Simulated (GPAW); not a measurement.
# A Sn chain with a C atom bridging one bond: transmission at several levels, part 2 of 2

Aim: T(E), conductance and thermopower of a Sn chain with a C atom bridging one bond, and what cheaper settings cost in accuracy.

GPAW 26.7.0; GPAW LCAO, PAW setups; Landauer transmission from Green's functions with principal layers (ASE), zero bias.

So far, transmission at the Fermi level (one spin): step 2 (double-zeta polarised basis, PBE, GPAW) 1.29; step 3 (basis szp(dzp), PBE, GPAW) 1.41; step 4 (basis sz(dzp), PBE, GPAW) 1.46; step 5 (LDA) 1.33.

## 8. Density threshold 0.001, basis szp(dzp), potential alignment off: conv = 0.001, basis = "szp(dzp)" and align = false

The Hamiltonian is taken from the last density. The density threshold is one of the tests that end the cycle; the energy must settle too, so a loose value may not be the test that decides. A smaller basis is cheaper in every inversion. Without the shift, lead and junction are matched by their Fermi levels alone.

This step: GPAW LCAO, PAW setups; Landauer transmission from Green's functions with principal layers (ASE), zero bias (GPAW 26.7.0).

Contents of run.py:

```python
import json
import numpy as np
from ase import Atoms
from ase.transport.calculators import TransportCalculator
from gpaw import GPAW, FermiDirac
from gpaw.lcao.tools import get_lcao_hamiltonian
from scipy.linalg import eigh

# The junction with lead layers at both ends, along the third cell vector
device = Atoms(
    ['Sn', 'Sn', 'Sn', 'Sn', 'Sn', 'C', 'Sn', 'Sn', 'Sn', 'Sn', 'Sn'],
    positions=[
        [4.50000, 4.50000, 1.37500],
        [4.50000, 4.50000, 4.12500],
        [4.50000, 4.50000, 6.87500],
        [4.50000, 4.50000, 9.62500],
        [4.50000, 4.50000, 12.37500],
        [5.79361, 4.50000, 13.85000],
        [4.50000, 4.50000, 15.32500],
        [4.50000, 4.50000, 18.07500],
        [4.50000, 4.50000, 20.82500],
        [4.50000, 4.50000, 23.57500],
        [4.50000, 4.50000, 26.32500]],
    cell=[[9.0, 0.0, 0.0], [0.0, 9.0, 0.0], [0.0, 0.0, 27.7]],
    pbc=True)

# One principal layer of the lead: the first 3 atoms of the device
lead = Atoms(
    ['Sn', 'Sn', 'Sn'],
    positions=[
        [4.50000, 4.50000, 1.37500],
        [4.50000, 4.50000, 4.12500],
        [4.50000, 4.50000, 6.87500]],
    cell=[[9.0, 0.0, 0.0], [0.0, 9.0, 0.0], [0.0, 0.0, 8.25]],
    pbc=True)

settings = dict(mode='lcao', basis='szp(dzp)', xc='PBE', h=0.2,
                occupations=FermiDirac(0.1), maxiter=250,
                mixer=dict(beta=0.1, nmaxold=8, weight=100.0),
                convergence=dict(density=0.001))
energies = np.arange(-2, 2 + 1e-9, 0.05)
eta = 0.0001
n1, n2 = 1, 1
# k and -k transmit alike, so half of the mesh across the current serves
mesh = [(i, j) for i in range(n1) for j in range(n2) if (i, j) <= (-i % n1, -j % n2)]
weights = np.array([1 if (i, j) == (-i % n1, -j % n2) else 2 for i, j in mesh]) / (n1 * n2)

# [... helper functions left out ...]
fermi_lead = ground_state(lead, (1, 1, 14), 'lead.txt')
fermi_device = ground_state(device, (1, 1, 3), 'device.txt')
# [... loop over the mesh left out, but for ...]
        # Lead and device are aligned by their Fermi levels alone
        shift = 0.0
# [...]
kT = 8.617333e-5 * 77
bias = [0.1, 0.2, 0.5, 1.0, 1.5, 2.0]
# [... integrals and printing left out ...]
```

Started as:

```bash
> OMP_NUM_THREADS=1 OPENBLAS_NUM_THREADS=1 python run.py
```

Output:

```text
basis functions: device 149, principal layer 42
Fermi level: lead -3.2113 eV, device -3.1322 eV; lead shifted by 0.0000 eV
largest coupling past the next layer 3.63e-07 eV, largest misfit of the first layer 0.059 eV
  E-E_F (eV)   T (one spin)  [channel counts left out]
    -2.000    7.7781e-02
    -1.950    6.2212e-02
    -1.900    4.8284e-02
    -1.850    3.5987e-02
    -1.800    2.5350e-02
    -1.750    1.6437e-02
    -1.700    9.3359e-03
    -1.650    4.1508e-03
    -1.600    9.9876e-04
    -1.550    3.4488e-06
    -1.500    1.2920e-03
    -1.450    4.9917e-03
    -1.400    1.1228e-02
    -1.350    2.0124e-02
    -1.300    3.1802e-02
    -1.250    4.6385e-02
[...]
1.650    1.5538e+00
     1.700    1.5653e+00
     1.750    1.5758e+00
     1.800    1.5853e+00
     1.850    1.5940e+00
     1.900    1.6019e+00
     1.950    1.6092e+00
     2.000    1.6160e+00
conductance at 77 K: 1.4267 G0 a cell; thermopower 0.6395 uV/K
current from the zero-bias T(E) at 0.1 V: 11.039 uA
current from the zero-bias T(E) at 0.2 V: 21.994 uA
current from the zero-bias T(E) at 0.5 V: 47.691 uA
current from the zero-bias T(E) at 1.0 V: 94.269 uA
current from the zero-bias T(E) at 1.5 V: 131.78 uA
current from the zero-bias T(E) at 2.0 V: 159.12 uA
```

The job ended after 42 s (1 thread of Arm Neoverse V1, shared host; peak memory 0.95 GiB).

Numbers from this step:

* conductance: 1.427 G₀
* largest coupling past the next principal layer: 3.63e-7 eV
* largest misfit of the first principal layer: 0.05871 eV
* shift that aligns the lead: 0 eV
* basis functions of the junction: 149
* basis functions of a principal layer: 42
* transmission at the Fermi level (one spin): 1.428

One spin. The transmission, zone mean by energy, zero at the Fermi level:

| energy (eV) | transmission, zone mean |
| --- | --- |
| -2.0000 | 0.0778 |
| -1.7500 | 0.0164 |
| -1.5000 | 0.00129 |
| -1.2500 | 0.0464 |
| -1.0000 | 0.169 |
| -0.7500 | 0.658 |
| -0.5000 | 1.11 |
| -0.2500 | 1.44 |
| -0.1000 | 1.45 |
| 0.0000 | 1.43 |
| 0.2500 | 1.23 |
| 0.5000 | 1.05 |
| 0.7500 | 1.03 |
| 1.0000 | 1.18 |
| 1.2500 | 1.37 |
| 1.5000 | 1.47 |
| 1.7500 | 1.58 |
| 2.0000 | 1.62 |

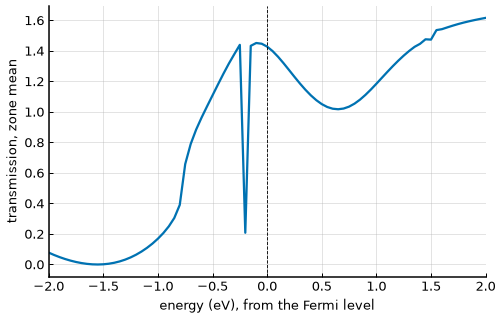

Transmission, zone mean, plotted against energy.

Not self-consistent under bias; the bias window is split evenly. Table of current through one cell, from the zero-bias transmission by bias:

```csv
bias (V),"current through one cell, from the zero-bias transmission (μA)"
0.100,11.0
0.200,22.0
0.500,47.7
1.000,94.3
1.500,132
2.000,159
```

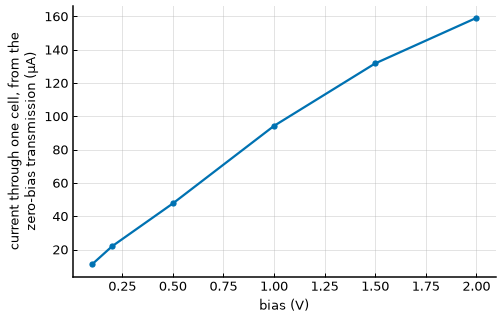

Current through one cell, from the zero-bias transmission against bias.

Table of transmission of the three most open eigenchannels by energy, zero at the Fermi level:

```
energy (eV)  channel 1  channel 2  channel 3
    -2.0000     0.0778          0          0
    -1.7500     0.0164          0          0
    -1.5000    0.00129          0          0
    -1.2500     0.0464          0          0
    -1.0000      0.169          0          0
    -0.7500      0.553     0.0676     0.0373
    -0.5000      0.581      0.360      0.167
    -0.2500      0.611      0.540      0.288
     0.0000      0.663      0.415      0.350
     0.2500      0.620      0.360      0.249
     0.5000      0.584      0.364      0.103
     0.7500      0.599      0.420     0.0161
     1.0000      0.647      0.536     8.2e-4
     1.2500      0.693      0.661     0.0147
     1.5000      0.742      0.701     0.0314
     1.7500      0.818      0.718     0.0398
     2.0000      0.861      0.710     0.0445
```

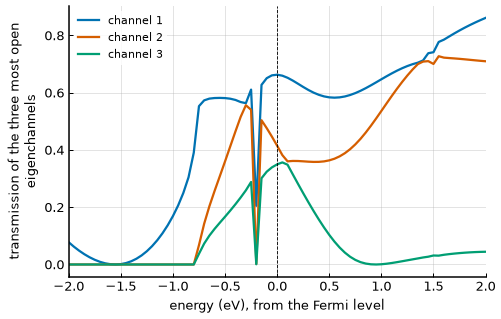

Transmission of the three most open eigenchannels, plotted against energy.

The conductance, 1.43 G₀, lies 11 % above that of the dzp run.

## 9. A second varied run

A last run, with other settings again.

Changes to run.py since step 8:

```diff
@@ -36,6 +36,6 @@
 
-settings = dict(mode='lcao', basis='szp(dzp)', xc='PBE', h=0.2,
-                occupations=FermiDirac(0.1), maxiter=250,
+settings = dict(mode='lcao', basis='dzp', xc='PBE', h=0.2,
+                occupations=FermiDirac(0.1), maxiter=75,
                 mixer=dict(beta=0.1, nmaxold=8, weight=100.0),
-                convergence=dict(density=0.001))
+                convergence=dict(density=0.0001))
 energies = np.arange(-2, 2 + 1e-9, 0.05)
@@ -48,7 +48,7 @@
 # [... helper functions left out ...]
-fermi_lead = ground_state(lead, (1, 1, 14), 'lead.txt')
+fermi_lead = ground_state(lead, (1, 1, 1), 'lead.txt')
 fermi_device = ground_state(device, (1, 1, 3), 'device.txt')
 # [... loop over the mesh left out, but for ...]
-        # Lead and device are aligned by their Fermi levels alone
-        shift = 0.0
+        # Shift the lead onto the potential of the device's first layer
+        shift = ((H[:, 0, 0] - H0[:, 0, 0]) / S0[0, 0]).real.mean()
 # [...]
```

Output:

```text
basis functions: device 243, principal layer 69
Fermi level: lead -1.7143 eV, device -2.8770 eV; lead shifted by 1.3574 eV
largest coupling past the next layer 3.43e-07 eV, largest misfit of the first layer 0.089 eV
  E-E_F (eV)   T (one spin)  [channel counts left out]
    -2.000    1.3868e-01
    -1.950    1.1862e-01
    -1.900    9.9572e-02
    -1.850    8.1666e-02
    -1.800    6.5058e-02
    -1.750    4.9922e-02
    -1.700    3.6438e-02
    -1.650    2.4792e-02
    -1.600    1.5168e-02
    -1.550    7.7483e-03
    -1.500    2.7125e-03
    -1.450    2.3565e-04
    -1.400    4.9088e-04
    -1.350    3.6519e-03
    -1.300    9.8973e-03
    -1.250    1.9417e-02
[...]
1.650    1.5515e+00
     1.700    1.5672e+00
     1.750    1.5799e+00
     1.800    1.5892e+00
     1.850    1.5953e+00
     1.900    1.5981e+00
     1.950    1.5978e+00
     2.000    1.5944e+00
conductance at 77 K: 1.2695 G0 a cell; thermopower 1.328 uV/K
current from the zero-bias T(E) at 0.1 V: 9.8347 uA
current from the zero-bias T(E) at 0.2 V: 19.661 uA
current from the zero-bias T(E) at 0.5 V: 48.826 uA
current from the zero-bias T(E) at 1.0 V: 92.503 uA
current from the zero-bias T(E) at 1.5 V: 128.45 uA
current from the zero-bias T(E) at 2.0 V: 155.5 uA
```

Elapsed: 69 s, on 1 thread; peak memory 0.97 GiB.

The run finished. A setting was moved off its sound value on purpose, so it serves as a test and not as the result.

The fault put into the input: one k-point along the lead (lead_nz = 1).

The two runs compared:

```
                                           quantity  this run  sound run  difference
                                   conductance (G₀)    1.2695     1.2895     -0.0200
largest coupling past the next principal layer (eV)  3.431e-7   3.838e-7     -4.1e-8
   largest misfit of the first principal layer (eV)  0.089252   0.049618      0.0396
                    shift that aligns the lead (eV)    1.3574   0.016365        1.34
         transmission at the Fermi level (one spin)    1.2697     1.2901     -0.0204
```

One result that differs is the shift that aligns the lead, 1.36 eV against 0.0164 eV.

## 10. Results

```
conductance                                        : 1.29 G₀
transmission at the Fermi level, mean of the spins : 1.29
thermopower                                        : about 0 (under 1.5 μV/K)
```

**Reading.** In the dzp basis the junction conducts 1.29 G₀ at 77 K, with T = 1.29 a spin at the Fermi level; the szp basis reaches that conductance within 10 %. At the Fermi level the three most open eigenchannels pass 0.62, 0.36 and 0.31. Measured against the first run (dzp), the nearest curve is that of dzp-LDA (r.m.s. 0.020) and the farthest that of sz (0.12). Over the compared runs wall time goes from 23 s (sz) to 72 s (dzp-LDA), on a shared host. The geometry was built from estimated bond lengths and not relaxed, so the numbers describe this model structure. Spin-orbit coupling is left out, which matters for the heavy atoms here. An evenly spaced straight chain is an idealisation: free chains tend to dimerise, zigzag or, where a band edge lies near the Fermi level, turn magnetic. The currents use the zero-bias T(E) throughout, which holds only while the bias is small against the distance to the nearest feature. The energy step is wider than the thermal energy, so the conductance and thermopower rest on interpolation of T(E).

[Logs are printed without paths, hosts, clocks, repeated set-up lines and the standing remarks that a program may print on its own settings, such as how far it seeks lower states.]

[Hosts, paths, dates, database ids (printed as entryN), source tags and the programs' standing remarks are cut or masked in the printed files.]
